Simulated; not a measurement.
**Single-point calculation of Sn2H4O2**

System: Sn2H4O2 (cyclo-(H2SnO)2).
Method: RKS CCSD(T)-d3bj/def2-TZVP.

The geometry comes from this level: B3LYP-D4/def2-SVP.

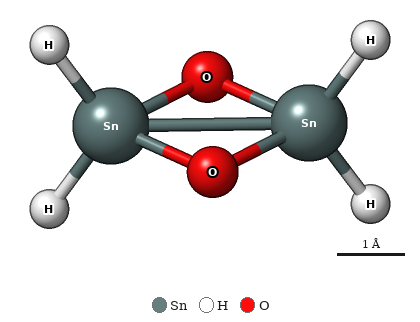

The structure (ball-and-stick view, seen at a tilt). Sticks mark near contacts. Bond lengths as drawn: H–Sn 1.72 Å, O–Sn 2.02 Å and Sn–Sn 2.98 Å.

## Input file
```yaml
crystal:
  periodic: [false, false, false]
  atoms:
    - {symbol: Sn, position_ang: [-0.445202, 0.533712, -1.319102]}
    - {symbol: H, position_ang: [-0.046026, 2.116407, -1.860815]}
    - {symbol: H, position_ang: [-1.398131, -0.385548, -2.416649]}
    - {symbol: O, position_ang: [1.137964, -0.485901, -0.580728]}
    - {symbol: Sn, position_ang: [0.445208, -0.533702, 1.319106]}
    - {symbol: H, position_ang: [1.398132, 0.385469, 2.416730]}
    - {symbol: H, position_ang: [0.045977, -2.116418, 1.860720]}
    - {symbol: O, position_ang: [-1.137922, 0.485980, 0.580749]}
basis:
  gaussian: {orbitals: def2-TZVP}
hamiltonian: {xc: {name: CCSD(T)}, dispersion: d3bj}
scf: {omitted_lower_state_checks: [starts]}
```

Run as:
```bash
dft run in.yaml --threads 4 --pin off --events-out ev --progress --plain --max-ram 3916MiB
```

## Log
```
Error: YAML parse error: error: line 14 column 19: hamiltonian.xc: no functional is named "CCSD(T)"; the names, which are not case-sensitive, are SVWN5, SPW92, PBE, PBE0, PBEsol, revPBE, revPBE0, RPBE, rPW86-PBE, HSE06, wPBEh, LC-wPBE, HISS, HF, BLYP, B3LYP, B3LYP5, BHLYP, CAM-B3LYP, r2SCAN, r2SCANh, r2SCAN0, r2SCAN50, B97, wB97, wB97X, wB97X-V, B97M-V, wB97M-V, B2PLYP, B2GP-PLYP, PBE0-DH, PBE-QIDH
  --> <input>:14:19
   |
12 | basis:
13 |   gaussian: {orbitals: def2-TZVP}
14 | hamiltonian: {xc: {name: CCSD(T)}, dispersion: d3bj}
   |                   ^ hamiltonian.xc: no functional is named "CCSD(T)"; the names, which are not case-sensitive, are SVWN5, SPW92, PBE, PBE0, PBEsol, revPBE, revPBE0, RPBE, rPW86-PBE, HSE06, wPBEh, LC-wPBE, HISS, HF, BLYP, B3LYP, B3LYP5, BHLYP, CAM-B3LYP, r2SCAN, r2SCANh, r2SCAN0, r2SCAN50, B97, wB97, wB97X, wB97X-V, B97M-V, wB97M-V, B2PLYP, B2GP-PLYP, PBE0-DH, PBE-QIDH
15 | scf: {omitted_lower_state_checks: [starts]}
   |
```

## Outcome

- outcome: refused by the program
- hardware: 4 threads of Arm Neoverse V2, 23 GiB of memory available, shared host

## Diagnosis

This input holds a deliberate fault: method. The program refused the input: “YAML parse error: error: line 14 column 19: hamiltonian.xc: no functional is named "CCSD(T)" …”

Timing: the run behind this (8 atoms in its input) lasted 0.05 s of wall time on 4 threads of Arm Neoverse V2. The machine was shared, and the program was a development build.
